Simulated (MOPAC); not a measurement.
**Run report: C4H7Cu, ts check calculation (part 1 of 3)**

System: C4H7Cu (Cu(C2H4)(vinyl)), SMILES C=[CH][Cu]1<-[CH2]=[CH2]->1.
Method: PM7, closed shell, dispersion built in (MOPAC 23.2.5).

The geometry was optimised with PM7.

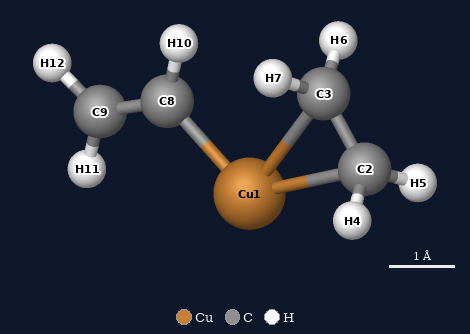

*The input geometry (ball-and-stick view, seen at a tilt; atoms are numbered from 1 in the order of the input). Sticks mark near contacts.*

**Summary**

```tsv
quantity	value
outcome	converged
heat of formation	56.49 kcal/mol
basis functions	32
hardware	1 thread of Arm Neoverse N1, 16 GiB of memory available, shared host
peak memory	0.076 GiB
```

**Notes**

MOPAC's energies along a path are heats of formation.

**Input file (job.mop)**
```
PM7 FORCETS AUX(PRECISION=9) THREADS=1
C4H7Cu ts_check
C=[CH][Cu]1<-[CH2]=[CH2]->1
Cu 0.003472 1 -0.005686 1 -0.076409 1
C 2.379914 1 0.003511 1 0.071117 1
C 2.107534 1 1.308728 1 -0.037833 1
H 2.499038 1 -0.504720 1 1.020177 1
H 2.602150 1 -0.634077 1 -0.775655 1
H 2.044768 1 1.837089 1 -0.984984 1
H 1.943199 1 1.964969 1 0.812528 1
C -0.882942 1 1.720660 1 -0.167156 1
C -2.207191 1 1.789018 1 -0.212339 1
H -0.254346 1 2.584076 1 -0.178243 1
H -2.861112 1 0.936316 1 -0.202870 1
H -2.760429 1 2.711652 1 -0.263240 1
```

Launched with:
```bash
mopac job.mop
```

**Log**
```
MOPAC v23.2.5
PM7 CALCULATION RESULTS

 *  PM7        - The PM7 Hamiltonian to be used
 *  FORCETS    - VERIFY THAT TRANSITION STATE IS GENUINE
 *  THREADS=1  - MULTI-THREADING NOT USED
 *  AUX        - OUTPUT AUXILIARY INFORMATION
PM7 FORCETS AUX(PRECISION=9) THREADS=1
 C4H7Cu ts_check
 C=[CH][Cu]1<-[CH2]=[CH2]->1
   ATOM   CHEMICAL          X               Y               Z
  NUMBER   SYMBOL      (ANGSTROMS)     (ANGSTROMS)     (ANGSTROMS)

     1      Cu          0.00347200  *  -0.00568600  *  -0.07640900  *
     2       C          2.37991400  *   0.00351100  *   0.07111700  *
     3       C          2.10753400  *   1.30872800  *  -0.03783300  *
     4       H          2.49903800  *  -0.50472000  *   1.02017700  *
     5       H          2.60215000  *  -0.63407700  *  -0.77565500  *
     6       H          2.04476800  *   1.83708900  *  -0.98498400  *
     7       H          1.94319900  *   1.96496900  *   0.81252800  *
     8       C         -0.88294200  *   1.72066000  *  -0.16715600  *
     9       C         -2.20719100  *   1.78901800  *  -0.21233900  *
    10       H         -0.25434600  *   2.58407600  *  -0.17824300  *
    11       H         -2.86111200  *   0.93631600  *  -0.20287000  *
    12       H         -2.76042900  *   2.71165200  *  -0.26324000  *

          CARTESIAN COORDINATES

    NO.       ATOM           X           Y           Z

     1        Cu          0.0035     -0.0057     -0.0764
     2         C          2.3799      0.0035      0.0711
     3         C          2.1075      1.3087     -0.0378
     4         H          2.4990     -0.5047      1.0202
     5         H          2.6021     -0.6341     -0.7757
     6         H          2.0448      1.8371     -0.9850
     7         H          1.9432      1.9650      0.8125
     8         C         -0.8829      1.7207     -0.1672
     9         C         -2.2072      1.7890     -0.2123
    10         H         -0.2543      2.5841     -0.1782
    11         H         -2.8611      0.9363     -0.2029
    12         H         -2.7604      2.7117     -0.2632

           Empirical Formula: C4 H7 Cu  =    12 atoms

      MOLECULAR POINT GROUP   :   Cs

      RHF CALCULATION, NO. OF DOUBLY OCCUPIED LEVELS = 17

          HEAT OF FORMATION =      56.493869 KCALS/MOLE
 DIPOLE           X         Y         Z       TOTAL
 POINT-CHG.     4.204    -3.686     0.273     5.598
 HYBRID        -0.517     0.432    -0.037     0.675
 SUM            3.686    -3.254     0.236     4.923

          GRADIENT NORM =   0.10857

          ORIENTATION OF MOLECULE IN FORCE CALCULATION

    NO.       ATOM         X         Y         Z

     1         Cu       0.0035   -0.0057   -0.0764
     2          C       2.3799    0.0035    0.0711
     3          C       2.1075    1.3087   -0.0378
     4          H       2.4990   -0.5047    1.0202
     5          H       2.6021   -0.6341   -0.7757
     6          H       2.0448    1.8371   -0.9850
     7          H       1.9432    1.9650    0.8125
     8          C      -0.8829    1.7207   -0.1672
     9          C      -2.2072    1.7890   -0.2123
    10          H      -0.2543    2.5841   -0.1782
    11          H      -2.8611    0.9363   -0.2029
    12          H      -2.7604    2.7117   -0.2632

    FIRST DERIVATIVES WILL BE USED IN THE CALCULATION OF SECOND DERIVATIVES

          ESTIMATED TIME TO COMPLETE CALCULATION =        0.56 SECONDS
 STEP:   1 TIME =     0.01 SECS, INTEGRAL =      0.01 TIME LEFT: 172799.98
 STEP:   2 TIME =     0.01 SECS, INTEGRAL =      0.02 TIME LEFT: 172799.98
 STEP:   3 TIME =     0.01 SECS, INTEGRAL =      0.02 TIME LEFT: 172799.97
 STEP:   4 TIME =     0.01 SECS, INTEGRAL =      0.03 TIME LEFT: 172799.96
 STEP:   5 TIME =     0.01 SECS, INTEGRAL =      0.04 TIME LEFT: 172799.95
 STEP:   6 TIME =     0.01 SECS, INTEGRAL =      0.05 TIME LEFT: 172799.95
 STEP:   7 TIME =     0.01 SECS, INTEGRAL =      0.05 TIME LEFT: 172799.94
 STEP:   8 TIME =     0.01 SECS, INTEGRAL =      0.06 TIME LEFT: 172799.93
 STEP:   9 TIME =     0.01 SECS, INTEGRAL =      0.07 TIME LEFT: 172799.92
 STEP:  10 TIME =     0.01 SECS, INTEGRAL =      0.08 TIME LEFT: 172799.91
 STEP:  11 TIME =     0.02 SECS, INTEGRAL =      0.09 TIME LEFT: 172799.90
 STEP:  12 TIME =     0.01 SECS, INTEGRAL =      0.10 TIME LEFT: 172799.89
 STEP:  13 TIME =     0.01 SECS, INTEGRAL =      0.11 TIME LEFT: 172799.88
 STEP:  14 TIME =     0.01 SECS, INTEGRAL =      0.12 TIME LEFT: 172799.88
 STEP:  15 TIME =     0.01 SECS, INTEGRAL =      0.12 TIME LEFT: 172799.87
 STEP:  16 TIME =     0.01 SECS, INTEGRAL =      0.13 TIME LEFT: 172799.86
 STEP:  17 TIME =     0.01 SECS, INTEGRAL =      0.14 TIME LEFT: 172799.85
 STEP:  18 TIME =     0.01 SECS, INTEGRAL =      0.15 TIME LEFT: 172799.84
 STEP:  19 TIME =     0.01 SECS, INTEGRAL =      0.16 TIME LEFT: 172799.84
 STEP:  20 TIME =     0.01 SECS, INTEGRAL =      0.16 TIME LEFT: 172799.83
 STEP:  21 TIME =     0.01 SECS, INTEGRAL =      0.17 TIME LEFT: 172799.82
 STEP:  22 TIME =     0.01 SECS, INTEGRAL =      0.18 TIME LEFT: 172799.81
 STEP:  23 TIME =     0.01 SECS, INTEGRAL =      0.19 TIME LEFT: 172799.80
 STEP:  24 TIME =     0.01 SECS, INTEGRAL =      0.20 TIME LEFT: 172799.80
 STEP:  25 TIME =     0.01 SECS, INTEGRAL =      0.20 TIME LEFT: 172799.79
 STEP:  26 TIME =     0.01 SECS, INTEGRAL =      0.21 TIME LEFT: 172799.78
 STEP:  27 TIME =     0.01 SECS, INTEGRAL =      0.22 TIME LEFT: 172799.77
 STEP:  28 TIME =     0.01 SECS, INTEGRAL =      0.23 TIME LEFT: 172799.77
 STEP:  29 TIME =     0.01 SECS, INTEGRAL =      0.23 TIME LEFT: 172799.76
 STEP:  30 TIME =     0.01 SECS, INTEGRAL =      0.24 TIME LEFT: 172799.75
 STEP:  31 TIME =     0.01 SECS, INTEGRAL =      0.25 TIME LEFT: 172799.74
 STEP:  32 TIME =     0.01 SECS, INTEGRAL =      0.26 TIME LEFT: 172799.73
 STEP:  33 TIME =     0.02 SECS, INTEGRAL =      0.27 TIME LEFT: 172799.72
 STEP:  34 TIME =     0.01 SECS, INTEGRAL =      0.28 TIME LEFT: 172799.71
 STEP:  35 TIME =     0.01 SECS, INTEGRAL =      0.29 TIME LEFT: 172799.70
 STEP:  36 TIME =     0.01 SECS, INTEGRAL =      0.30 TIME LEFT: 172799.70

(To convert to Hartree/Bohr^2, multiply by (10^(-21) x N x a0^2)/(4.184 x 627.51) =  0.0642)

           FORCE MATRIX IN MILLIDYNES/ANGSTROM

                 Cu  1       C  2       C  3       H  4       H  5       H  6
 ------------------------------------------------------------------------------
    Cu    1   3.706449
     C    2   0.434911  15.798793
     C    3   0.321173  10.298692  15.792521
     H    4   0.104139   3.531017   0.810320   4.297992
     H    5   0.106201   3.530616   0.809761   0.461078   4.298183
     H    6   0.082690   0.777516   3.523620   0.153361   0.079679   4.251173
     H    7   0.082044   0.777980   3.521507   0.079551   0.153231   0.462852
     C    8   3.061059   0.055737   0.076100   0.014243   0.014225   0.014203
     C    9   0.271220   0.019159   0.013060   0.005323   0.005217   0.005585
     H   10   0.302632   0.008173   0.031077   0.002508   0.002524   0.014614
     H   11   0.048811   0.005542   0.003398   0.001390   0.001367   0.001270
     H   12   0.067566   0.003567   0.002689   0.000796   0.000744   0.001698

                  H  7       C  8       C  9       H 10       H 11       H 12
 ------------------------------------------------------------------------------
     H    7   4.249110
     C    8   0.015250  36.290840
     C    9   0.005554  32.310361  36.592555
     H   10   0.016636   3.664852   0.850609   4.368806
     H   11   0.001286   0.808932   3.553842   0.164751   4.343394
     H   12   0.001724   0.890774   3.532508   0.098333   0.491886   4.315089

          MOLECULAR WEIGHT =  118.65

          ROTATIONAL CONSTANTS IN CM(-1)

          A =    0.24858511   B =    0.06946082   C =    0.05547398

           PRINCIPAL MOMENTS OF INERTIA IN UNITS OF 10**(-40)*GRAM-CM**2

          A =      112.6083   B =      403.0006   C =      504.6105

          HEAT OF FORMATION =      56.493869 KCALS/MOLE

          ZERO POINT ENERGY      57.329 KCAL/MOL

         NOTE: SYSTEM IS NOT A GROUND STATE, THEREFORE ZERO POINT
         ENERGY IS NOT MEANINGFULL. ZERO POINT ENERGY PRINTED
         DOES NOT INCLUDE THE  4 IMAGINARY FREQUENCIES

                         Atoms used in the FORCETS calculation

             1    Cu   0.00347200 +1  -0.00568600 +1  -0.07640900 +1
             2     C   2.37991400 +1   0.00351100 +1   0.07111700 +1
             3     C   2.10753400 +1   1.30872800 +1  -0.03783300 +1
             4     H   2.49903800 +1  -0.50472000 +1   1.02017700 +1
             5     H   2.60215000 +1  -0.63407700 +1  -0.77565500 +1
             6     H   2.04476800 +1   1.83708900 +1  -0.98498400 +1
             7     H   1.94319900 +1   1.96496900 +1   0.81252800 +1
             8     C  -0.88294200 +1   1.72066000 +1  -0.16715600 +1
             9     C  -2.20719100 +1   1.78901800 +1  -0.21233900 +1
            10     H  -0.25434600 +1   2.58407600 +1  -0.17824300 +1
            11     H  -2.86111200 +1   0.93631600 +1  -0.20287000 +1
            12     H  -2.76042900 +1   2.71165200 +1  -0.26324000 +1

           NORMAL COORDINATE ANALYSIS (Total motion = 1 Angstrom)

   Root No.       1         2         3         4         5         6         7         8

                 1 A"      2 A"      1 A'      4 ????    5 ????    6 ????    7 ????    8 ????

                 -54.8     -11.1      -9.4      -0.7       2.1       4.8      21.1      27.5

           1    0.0005   -0.0090    0.0035    0.0168    0.0479    0.0673    0.0008   -0.0022
           2   -0.0009   -0.0002    0.0030    0.0775   -0.0268   -0.0028   -0.0004    0.0016
           3   -0.0169    0.0103   -0.0047    0.0169    0.0507   -0.0376   -0.0448    0.0389
           4   -0.0027   -0.0047    0.0019    0.0159    0.0447    0.0713   -0.0028    0.0037
           5    0.0040   -0.0204   -0.0720    0.0838    0.0047    0.0249   -0.0008   -0.0086
           6    0.0338   -0.0582    0.0220    0.0340    0.1029   -0.1067    0.0187   -0.0603
           7   -0.0025   -0.0011    0.0462    0.0137    0.0311    0.0502   -0.0083   -0.0007
           8    0.0022   -0.0130   -0.0646    0.0823   -0.0006    0.0252    0.0082   -0.0012
           9    0.0119    0.0208    0.0008    0.0219    0.0727   -0.0508    0.1402    0.0398
          10   -0.0287    0.0189   -0.0249    0.0113    0.0329    0.1026   -0.0157    0.0325
          11    0.0143   -0.0733   -0.0624    0.0918    0.0247   -0.0095   -0.0919   -0.0772
          12    0.0427   -0.0896    0.0306    0.0389    0.1151   -0.1292   -0.0287   -0.1008
          13    0.0229   -0.0311   -0.0102    0.0223    0.0681    0.0587    0.0148   -0.0204
          14   -0.0045    0.0252   -0.0915    0.0773   -0.0092    0.0603    0.0824    0.0529
          15    0.0470   -0.0995    0.0335    0.0406    0.1196   -0.1367   -0.0395   -0.1132
          16    0.0252   -0.0239    0.0733    0.0181    0.0422    0.0194    0.0055   -0.0259
          17   -0.0086    0.0390   -0.0757    0.0747   -0.0193    0.0596    0.0990    0.0641
          18    0.0040    0.0512   -0.0072    0.0174    0.0616   -0.0297    0.1896    0.0774
          19   -0.0300    0.0250    0.0591    0.0075    0.0079    0.0619   -0.0270    0.0204
          20    0.0114   -0.0586   -0.0473    0.0887    0.0136   -0.0088   -0.0745   -0.0601
          21   -0.0005    0.0609   -0.0100    0.0158    0.0573   -0.0224    0.2001    0.0889
          22    0.0014    0.0001    0.0591    0.0130    0.0270    0.0437   -0.0013    0.0071
          23   -0.0039    0.0080    0.0315    0.0756   -0.0380   -0.0137    0.0011    0.0008
          24   -0.0831    0.0777   -0.0075    0.0170    0.0427   -0.0133    0.0043   -0.0666
          25   -0.0044   -0.0003    0.0615    0.0129    0.0265    0.0422   -0.0003    0.0062
          26    0.0010    0.0181    0.0742    0.0726   -0.0545   -0.0304   -0.0003    0.0060
          27    0.0891    0.1058   -0.0115    0.0146    0.0322    0.0058   -0.0284   -0.0348
          28    0.0064    0.0055    0.0870    0.0110    0.0163    0.0324   -0.0032    0.0124
          29   -0.0099    0.0043    0.0112    0.0770   -0.0301   -0.0055    0.0032   -0.0041
          30   -0.2651    0.0904   -0.0056    0.0191    0.0472   -0.0165    0.0565   -0.1490
          31   -0.0092   -0.0059    0.0339    0.0148    0.0371    0.0533    0.0015    0.0012
          32    0.0067    0.0223    0.0953    0.0711   -0.0627   -0.0389   -0.0022    0.0107
          33    0.2695    0.0941   -0.0135    0.0124    0.0273    0.0097   -0.0805    0.0466
          34   -0.0046    0.0050    0.0915    0.0109    0.0153    0.0296   -0.0011    0.0105
          35   -0.0006    0.0234    0.0921    0.0714   -0.0615   -0.0372    0.0005    0.0056
          36    0.0641    0.1436   -0.0132    0.0146    0.0276    0.0195   -0.0058   -0.0884

   Root No.       9        10        11        12        13        14        15        16

                 9 ????    2 A'      3 A'      3 A"      4 A'      4 A"      5 A'      5 A"

                  96.8     219.3     241.8     265.0     278.6     503.3     664.5     870.9
```

The MOPAC run behind this (12 atoms in its input) took 0.4 s on one thread of Arm Neoverse N1. The machine was shared, so the time is rough.
